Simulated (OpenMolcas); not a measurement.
**AlPH6: excited-state calculation (part 2 of 4)**

The same run, continued: AlPH6, SMILES [AlH3-][PH3+]; MC-PDFT (tOPBE)/ANO-R1, sfX2C (OpenMolcas 26.06). The geometry comes from this level: GFN2-xTB.

Geometry of the input (Å):
```
Al 0.0000  0.0000  0.0000
P  0.0000  0.0000  2.5307
H  1.5587  0.0000  -0.1697
H  -0.7840  -1.3495  -0.1577
H  -0.7818  1.3508  -0.1561
H  -0.6005  1.0134  3.2543
H  1.1643  0.0138  3.2771
H  -0.5860  -1.0187  3.2579
```

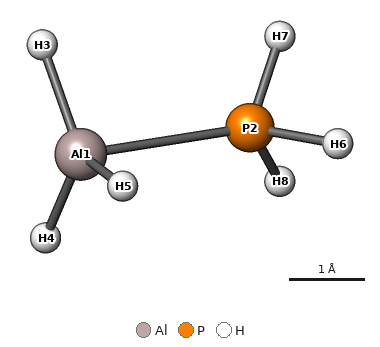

Fig. 1: The structure as given in the input (ball-and-stick view, seen at a tilt; atoms are numbered from 1 in the order of the input). Sticks mark near contacts.

Output, continued
```
      ************************************************************************************************************************
      *                                                    Final results                                                     *
      ************************************************************************************************************************

++    Final optimization conditions:
      ------------------------------

      Average CI energy                            -587.11161117
      RASSCF energy for state  6                   -587.05189989
      Super-CI energy                                -0.00000000
      RASSCF energy change                           -0.00000000
      Max change in MO coefficients              -1.245E-05
      Max non-diagonal density matrix element     1.374E-05
      Maximum BLB matrix element                 -3.212E-06
      (orbital pair  18,  22 in symmetry   1)
      Norm of electronic gradient            1.485E-01
--

      Final state energy(ies):
      ------------------------

::    RASSCF root number  1 Total energy:   -587.06513453
::    RASSCF root number  2 Total energy:   -587.08222274
::    RASSCF root number  3 Total energy:   -587.06713143
::    RASSCF root number  4 Total energy:   -587.35138146
::    RASSCF root number  5 Total energy:   -587.05189701
::    RASSCF root number  6 Total energy:   -587.05189989
      Von Neumann Entropy (Root   1) =  1.04292

      Mulliken population analysis for root number:  1
      -----------------------------------------------

++    Molecular charges:
      ------------------

      Mulliken charges per centre
      ---------------------------

                AL1     P2      H3      H4      H5      H6      H7      H8
      Total   12.7168 15.5395  0.8548  1.2009  1.2012  0.8263  0.8352  0.8253

      N-E      0.2832 -0.5395  0.1452 -0.2009 -0.2012  0.1737  0.1648  0.1747

      Total electronic charge=   34.000000

      Total            charge=   -0.000000
--

      Expectation values of various properties for root number:  1
      -----------------------------------------------------------

++    Molecular properties:
      ---------------------

      Charge (e):
                      =   -0.0000
      Dipole Moment (debye):
      Origin of the operator (angstrom)=   -0.0005    0.0002    1.3712
                   X=  3.4848E+00               Y= -2.0200E-03               Z= -1.6819E+00           Total=  3.8695E+00
      Quadrupole Moment (debye*angstrom):
      Origin of the operator (angstrom)=   -0.0005    0.0002    1.3712
                  XX= -4.3329E+01              XY=  1.5578E-02              XZ= -6.6768E+00              YY= -4.9561E+01
                  YZ= -2.5890E-03              ZZ= -3.5807E+01
      In traceless form (debye*angstrom)
                  XX= -6.4538E-01              XY=  2.3368E-02              XZ= -1.0015E+01              YY= -9.9924E+00
                  YZ= -3.8835E-03              ZZ=  1.0638E+01
--

      LoProp population analysis for root number:  1
      -----------------------------------------------

++    LoProp analysis:
      ----------------

++    Static properties:
      ------------------

      LoProp Charges per center

                   AL1      P2       H3       H4       H5       H6       H7       H8
      Nuclear     13.0000  15.0000   1.0000   1.0000   1.0000   1.0000   1.0000   1.0000
      Electronic -12.6035 -14.9409  -0.9191  -1.2439  -1.2443  -1.0164  -1.0164  -1.0155

      Total        0.3965   0.0591   0.0809  -0.2439  -0.2443  -0.0164  -0.0164  -0.0155
--

      Natural Bond Order analysis for root number:  1

++    Natural Bond Order analysis
      ---------------------------
      Based on LoProp computed density
      -------------------------------------------------------------------------------------
      Atom A       Atom B       Bond Order | Atom A       Atom B       Bond Order
        P2           H6             0.777  |   P2           H7             0.777
        P2           H8             0.776  |
      -------------------------------------------------------------------------------------
      NBO located      4.660 electrons involved in    3 bonds.
      NBO located      0.992 non-bonded electrons on atom AL1
      NBO located      1.000 non-bonded electrons on atom AL1
      NBO located      0.999 non-bonded electrons on atom AL1
      NBO located      0.998 non-bonded electrons on atom AL1
      NBO located      0.998 non-bonded electrons on atom AL1
      NBO located      0.945 non-bonded electrons on atom P2
      NBO located      0.986 non-bonded electrons on atom P2
      NBO located      1.000 non-bonded electrons on atom P2
      NBO located      1.000 non-bonded electrons on atom P2
      NBO located      0.995 non-bonded electrons on atom P2
      NBO located      0.994 non-bonded electrons on atom P2
      The remaining    3.539 electrons are to be considered as diffuse
--

--

      Von Neumann Entropy (Root   2) =  1.04644

      Mulliken population analysis for root number:  2
      -----------------------------------------------

++    Molecular charges:
      ------------------

      Mulliken charges per centre
      ---------------------------

                AL1     P2      H3      H4      H5      H6      H7      H8
      Total   12.9742 15.2410  0.8682  1.1695  1.1696  0.8577  0.8616  0.8581

      N-E      0.0258 -0.2410  0.1318 -0.1695 -0.1696  0.1423  0.1384  0.1419

      Total electronic charge=   34.000000

      Total            charge=   -0.000000
--

      Expectation values of various properties for root number:  2
      -----------------------------------------------------------

++    Molecular properties:
      ---------------------

      Charge (e):
                      =   -0.0000
      Dipole Moment (debye):
      Origin of the operator (angstrom)=   -0.0005    0.0002    1.3712
                   X=  3.1040E+00               Y= -2.3672E-03               Z=  7.7883E+00           Total=  8.3841E+00
      Quadrupole Moment (debye*angstrom):
      Origin of the operator (angstrom)=   -0.0005    0.0002    1.3712
                  XX= -3.4578E+01              XY=  4.1221E-03              XZ= -4.4519E+00              YY= -4.0996E+01
                  YZ=  1.1977E-02              ZZ= -5.4919E+01
      In traceless form (debye*angstrom)
                  XX=  1.3379E+01              XY=  6.1831E-03              XZ= -6.6778E+00              YY=  3.7532E+00
                  YZ=  1.7965E-02              ZZ= -1.7132E+01
--

      LoProp population analysis for root number:  2
      -----------------------------------------------

++    LoProp analysis:
      ----------------

++    Static properties:
      ------------------

      LoProp Charges per center

                   AL1      P2       H3       H4       H5       H6       H7       H8
      Nuclear     13.0000  15.0000   1.0000   1.0000   1.0000   1.0000   1.0000   1.0000
      Electronic -13.0134 -15.0387  -0.8827  -1.1648  -1.1648  -0.9116  -0.9123  -0.9117

      Total       -0.0134  -0.0387   0.1173  -0.1648  -0.1648   0.0884   0.0877   0.0883
--

      Natural Bond Order analysis for root number:  2

++    Natural Bond Order analysis
      ---------------------------
      Based on LoProp computed density
      -------------------------------------------------------------------------------------
      Atom A       Atom B       Bond Order | Atom A       Atom B       Bond Order
        P2           H6             0.775  |   P2           H8             0.775
      -------------------------------------------------------------------------------------
      NBO located      3.100 electrons involved in    2 bonds.
      NBO located      0.989 non-bonded electrons on atom AL1
      NBO located      1.000 non-bonded electrons on atom AL1
      NBO located      0.999 non-bonded electrons on atom AL1
      NBO located      0.998 non-bonded electrons on atom AL1
      NBO located      0.998 non-bonded electrons on atom AL1
      NBO located      1.000 non-bonded electrons on atom P2
      NBO located      0.999 non-bonded electrons on atom P2
      NBO located      0.996 non-bonded electrons on atom P2
      NBO located      0.996 non-bonded electrons on atom P2
      NBO located      0.994 non-bonded electrons on atom P2
      The remaining    5.607 electrons are to be considered as diffuse
--

--

      Von Neumann Entropy (Root   3) =  1.10383

      Mulliken population analysis for root number:  3
      -----------------------------------------------

++    Molecular charges:
      ------------------

      Mulliken charges per centre
      ---------------------------

                AL1     P2      H3      H4      H5      H6      H7      H8
      Total   13.2635 15.2417  1.1000  0.9062  0.9068  0.8600  0.8616  0.8602

      N-E     -0.2635 -0.2417 -0.1000  0.0938  0.0932  0.1400  0.1384  0.1398

      Total electronic charge=   34.000000

      Total            charge=    0.000000
--

      Expectation values of various properties for root number:  3
      -----------------------------------------------------------

++    Molecular properties:
      ---------------------

      Charge (e):
                      =    0.0000
      Dipole Moment (debye):
      Origin of the operator (angstrom)=   -0.0005    0.0002    1.3712
                   X= -2.2299E+00               Y= -2.6669E-03               Z=  7.7777E+00           Total=  8.0910E+00
      Quadrupole Moment (debye*angstrom):
      Origin of the operator (angstrom)=   -0.0005    0.0002    1.3712
                  XX= -4.0965E+01              XY=  1.5194E-02              XZ=  3.3971E+00              YY= -3.5635E+01
                  YZ=  1.1307E-02              ZZ= -5.6035E+01
      In traceless form (debye*angstrom)
                  XX=  4.8703E+00              XY=  2.2791E-02              XZ=  5.0956E+00              YY=  1.2865E+01
                  YZ=  1.6960E-02              ZZ= -1.7735E+01
--

      LoProp population analysis for root number:  3
      -----------------------------------------------

++    LoProp analysis:
      ----------------

++    Static properties:
      ------------------

      LoProp Charges per center

                   AL1      P2       H3       H4       H5       H6       H7       H8
      Nuclear     13.0000  15.0000   1.0000   1.0000   1.0000   1.0000   1.0000   1.0000
      Electronic -13.2054 -15.0456  -1.1604  -0.9276  -0.9279  -0.9099  -0.9134  -0.9098

      Total       -0.2054  -0.0456  -0.1604   0.0724   0.0721   0.0901   0.0866   0.0902
--

      Natural Bond Order analysis for root number:  3

++    Natural Bond Order analysis
      ---------------------------
      Based on LoProp computed density
      -------------------------------------------------------------------------------------
      Atom A       Atom B       Bond Order
      -------------------------------------------------------------------------------------
      NBO located      0.989 non-bonded electrons on atom AL1
      NBO located      1.000 non-bonded electrons on atom AL1
      NBO located      0.998 non-bonded electrons on atom AL1
      NBO located      0.999 non-bonded electrons on atom AL1
      NBO located      0.999 non-bonded electrons on atom AL1
      NBO located      0.998 non-bonded electrons on atom P2
      NBO located      0.999 non-bonded electrons on atom P2
      NBO located      1.000 non-bonded electrons on atom P2
      NBO located      1.000 non-bonded electrons on atom P2
      NBO located      1.000 non-bonded electrons on atom P2
      The remaining    8.767 electrons are to be considered as diffuse
--

--

      Von Neumann Entropy (Root   4) =  0.11916

      Mulliken population analysis for root number:  4
      -----------------------------------------------

++    Molecular charges:
      ------------------

      Mulliken charges per centre
      ---------------------------

                AL1     P2      H3      H4      H5      H6      H7      H8
      Total   12.6732 15.0690  1.1716  1.2453  1.2451  0.8652  0.8654  0.8652

      N-E      0.3268 -0.0690 -0.1716 -0.2453 -0.2451  0.1348  0.1346  0.1348

      Total electronic charge=   34.000000

      Total            charge=   -0.000000
--

      Expectation values of various properties for root number:  4
      -----------------------------------------------------------

++    Molecular properties:
      ---------------------

      Charge (e):
                      =   -0.0000
      Dipole Moment (debye):
      Origin of the operator (angstrom)=   -0.0005    0.0002    1.3712
                   X=  6.1977E-01               Y= -5.1781E-03               Z=  5.4441E+00           Total=  5.4792E+00
      Quadrupole Moment (debye*angstrom):
      Origin of the operator (angstrom)=   -0.0005    0.0002    1.3712
                  XX= -3.3417E+01              XY=  5.8262E-03              XZ= -1.4814E+00              YY= -3.4245E+01
                  YZ=  1.1148E-02              ZZ= -2.8807E+01
      In traceless form (debye*angstrom)
                  XX= -1.8915E+00              XY=  8.7392E-03              XZ= -2.2221E+00              YY= -3.1327E+00
                  YZ=  1.6722E-02              ZZ=  5.0242E+00
--

      LoProp population analysis for root number:  4
      -----------------------------------------------

++    LoProp analysis:
      ----------------

++    Static properties:
      ------------------

      LoProp Charges per center

                   AL1      P2       H3       H4       H5       H6       H7       H8
      Nuclear     13.0000  15.0000   1.0000   1.0000   1.0000   1.0000   1.0000   1.0000
      Electronic -12.8699 -14.8976  -1.1228  -1.2000  -1.2005  -0.9029  -0.9036  -0.9027

      Total        0.1301   0.1024  -0.1228  -0.2000  -0.2005   0.0971   0.0964   0.0973
--

      Natural Bond Order analysis for root number:  4

++    Natural Bond Order analysis
      ---------------------------
      Based on LoProp computed density
      -------------------------------------------------------------------------------------
      Atom A       Atom B       Bond Order | Atom A       Atom B       Bond Order
        P2           H6             0.777  |   P2           H7             0.776
        P2           H8             0.777  |
      -------------------------------------------------------------------------------------
      NBO located      4.659 electrons involved in    3 bonds.
      NBO located      0.991 non-bonded electrons on atom AL1
      NBO located      1.000 non-bonded electrons on atom AL1
      NBO located      0.998 non-bonded electrons on atom AL1
      NBO located      0.998 non-bonded electrons on atom AL1
      NBO located      0.999 non-bonded electrons on atom AL1
      The remaining    9.624 electrons are to be considered as diffuse
--

--

      Von Neumann Entropy (Root   5) =  1.13560

      Mulliken population analysis for root number:  5
      -----------------------------------------------

++    Molecular charges:
      ------------------

      Mulliken charges per centre
      ---------------------------

                AL1     P2      H3      H4      H5      H6      H7      H8
      Total   12.9695 15.4690  1.1045  1.2058  0.7847  0.8286  0.8207  0.8170

      N-E      0.0305 -0.4690 -0.1045 -0.2058  0.2153  0.1714  0.1793  0.1830

      Total electronic charge=   34.000000

      Total            charge=   -0.000000
--

      Expectation values of various properties for root number:  5
      -----------------------------------------------------------

++    Molecular properties:
      ---------------------

      Charge (e):
                      =   -0.0000
      Dipole Moment (debye):
      Origin of the operator (angstrom)=   -0.0005    0.0002    1.3712
                   X= -1.4667E+00               Y=  2.9811E+00               Z= -8.2764E-01           Total=  3.4239E+00
      Quadrupole Moment (debye*angstrom):
      Origin of the operator (angstrom)=   -0.0005    0.0002    1.3712
                  XX= -4.7371E+01              XY= -2.4674E+00              XZ=  2.6569E+00              YY= -4.4729E+01
                  YZ= -5.7140E+00              ZZ= -3.6335E+01
      In traceless form (debye*angstrom)
                  XX= -6.8385E+00              XY= -3.7011E+00              XZ=  3.9853E+00              YY= -2.8760E+00
                  YZ= -8.5710E+00              ZZ=  9.7145E+00
--

      LoProp population analysis for root number:  5
      -----------------------------------------------

++    LoProp analysis:
      ----------------

++    Static properties:
      ------------------

      LoProp Charges per center

                   AL1      P2       H3       H4       H5       H6       H7       H8
      Nuclear     13.0000  15.0000   1.0000   1.0000   1.0000   1.0000   1.0000   1.0000
      Electronic -12.8191 -14.8375  -1.1864  -1.2343  -0.8706  -1.0198  -1.0170  -1.0154
```

Run time: the OpenMolcas run behind this (8 atoms in its input) took 9 s on one thread of Intel Xeon 6975P-C (Granite Rapids). The command was `pymolcas step6.inp > step6.log`. The host was shared with other jobs, which can slow a run.
